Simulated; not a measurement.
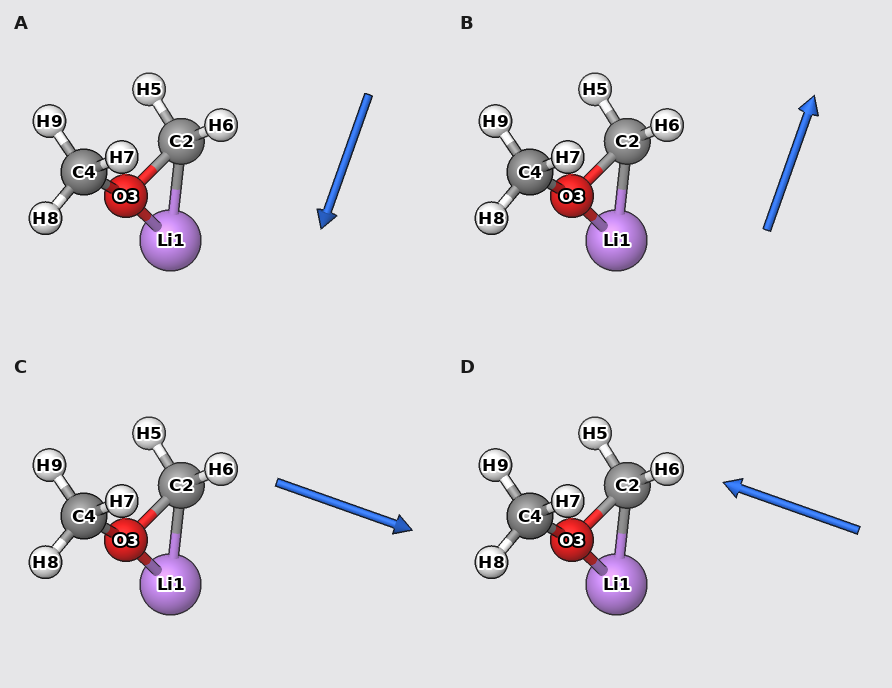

The same molecule four times, each with an arrow. The computed structure is the end point of a PBE-D4/def2-SVP optimisation. No frequency run is at hand to confirm it as a minimum. Method: RKS PBE-D4/def2-SVP.

**Which arrow points along the dipole moment, from the negative to the positive end?**

A. The dipole moment is 3.72 D; it points from the side of H5, H6 to the side of Li1, H8 (the outermost atoms at the two ends).

Cost: the run behind this (9 atoms in its input) took 31 s on 2 threads of Arm Neoverse V2. The host was shared, and the program was a development build.
